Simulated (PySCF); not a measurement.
# NMR shielding calculation of Si3PH7ClF

Si3PH7ClF, SMILES F[SiH2]P([SiH3])[SiH2]Cl, computed with GIAO LDA/def2-SVPD NMR shielding, non-relativistic, IEF-PCM chloroform (PySCF 2.14.0).

The geometry comes from this level: GFN2-xTB. It belongs to a series of runs on one base structure; here: solvent chloroform; LDA/def2-SVPD; level_shift 0.3; conv 1e-06. Figures and captions count atoms from 1; the log counts them from 0 in places.

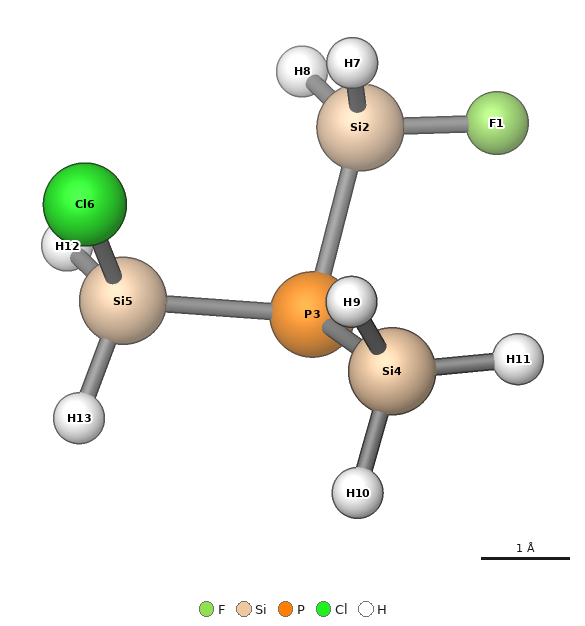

*The structure as given in the input (ball-and-stick view, seen at a tilt; atoms are numbered from 1 in the order of the input).*

Bond lengths as drawn: Cl–Si 2.02 Å, F–Si 1.61 Å, H–Si 1.45 to 1.47 Å and P–Si 2.22 to 2.24 Å.

Input file
```
{"job": {"kind": "nmr", "xc": "LDA", "basis": "def2-SVPD", "solvent": "chloroform", "pop": false, "scf": {"level_shift": 0.3, "conv": 1e-06}}, "charge": 0, "multiplicity": 1}
F      0.192419     2.891503    -1.107529
Si    -0.686660     1.794327    -0.329888
P      0.017380    -0.186006    -1.047325
Si     1.997606    -0.376533    -0.022450
Si    -1.333505    -1.532252     0.098570
Cl    -1.312562    -1.226373     2.091104
H     -0.447449     2.101139     1.073716
H     -2.059345     2.011818    -0.758731
H      1.889633    -0.247474     1.434063
H      2.495356    -1.706851    -0.371395
H      2.847126     0.680276    -0.563649
H     -2.697410    -1.297995    -0.364853
H     -0.906976    -2.905093    -0.149362
```

The first line tells a small driver script what to run in PySCF; the rest is the geometry in Å.

Run on 1 CPU thread, shared host.

Launched with:
```bash
OMP_NUM_THREADS=1 python <driver script> task.json out
```

What the program printed
```
final grid: 108664 points
cycle   1  E = -1766.6296633846  dE =  3.415e-01  |g| = 6.204e-01  |ddm| = 4.126e+00
cycle   2  E = -1766.6451556286  dE = -1.549e-02  |g| = 7.235e-01  |ddm| = 1.445e+00
cycle   3  E = -1766.7177981714  dE = -7.264e-02  |g| = 2.011e-01  |ddm| = 3.848e-01
cycle   4  E = -1766.7280574597  dE = -1.026e-02  |g| = 6.052e-02  |ddm| = 2.396e-01
cycle   5  E = -1766.7290315140  dE = -9.741e-04  |g| = 1.538e-02  |ddm| = 7.622e-02
cycle   6  E = -1766.7291176252  dE = -8.611e-05  |g| = 3.539e-03  |ddm| = 2.632e-02
cycle   7  E = -1766.7291245989  dE = -6.974e-06  |g| = 1.329e-03  |ddm| = 8.930e-03
cycle   8  E = -1766.7291257723  dE = -1.173e-06  |g| = 6.949e-04  |ddm| = 4.731e-03
cycle   9  E = -1766.7291260658  dE = -2.934e-07  |g| = 3.451e-04  |ddm| = 2.433e-03
level shift removed, Fock matrix diagonalised once more
converged SCF energy = -1766.7291260658

GIAO shielding tensors (ppm)
atom      isotropic    diamagn.    paramagn.     s11        s22        s33       span
  0 F      397.007     460.329     -63.322    349.960    408.400    432.661     82.701
  1 Si     361.691     876.618    -514.927    288.747    363.650    432.677    143.931
  2 P      620.208     965.412    -345.204    543.387    621.968    695.269    151.882
  3 Si     463.871     877.154    -413.283    435.197    465.306    491.110     55.914
  4 Si     399.287     879.170    -479.884    320.946    413.189    463.725    142.779
  5 Cl     976.449    1146.220    -169.771    917.727    982.122   1029.498    111.771
  6 H       24.690      28.988      -4.298     20.380     25.329     28.361      7.982
  7 H       24.689      27.228      -2.538     20.656     24.144     29.268      8.612
  8 H       26.326      30.816      -4.490     22.203     25.630     31.146      8.944
  9 H       26.643      29.415      -2.772     23.012     24.130     32.786      9.774
 10 H       26.663      29.567      -2.905     22.708     24.867     32.413      9.705
 11 H       24.934      27.130      -2.196     20.304     24.046     30.452     10.148
 12 H       25.095      27.384      -2.289     20.337     23.991     30.956     10.619
```

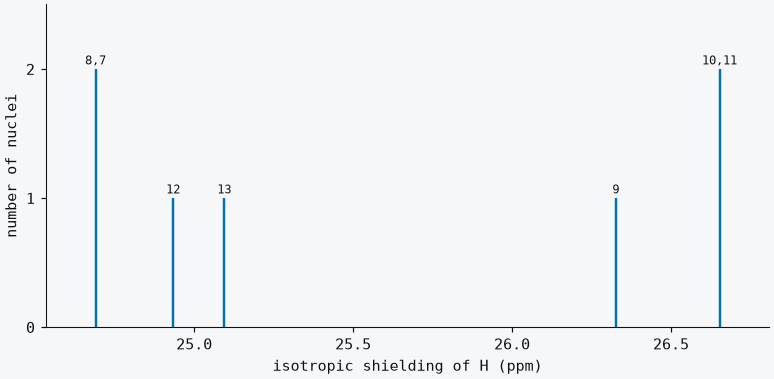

*Isotropic shieldings of the hydrogen nuclei in this fixed geometry, labelled by atom number; shielding grows to the right, so chemical shift grows to the left.*

The least shielded is H8 (24.7 ppm), the most shielded H11 (26.7 ppm).

Key numbers

| quantity | value |
| --- | --- |
| outcome | converged |
| total energy | −1766.729126 hartree |
| HOMO | −6.45 eV |
| LUMO | −1.81 eV |
| dipole moment | 1.56 D |
| isotropic shielding, F | 397.0 ppm |
| isotropic shielding, Si | 361.7 to 463.9 ppm |
| isotropic shielding, P | 620.2 ppm |
| isotropic shielding, Cl | 976.4 ppm |
| isotropic shielding, H | 24.7 to 26.7 ppm |
| wall time | 11 s |
| peak memory | 0.94 GiB |

Settings chosen away from the usual ones: solvent chloroform; LDA/def2-SVPD; level_shift 0.3; conv 1e-06.

Hardware used: one thread of Arm Neoverse V2. The machine was shared with other jobs.
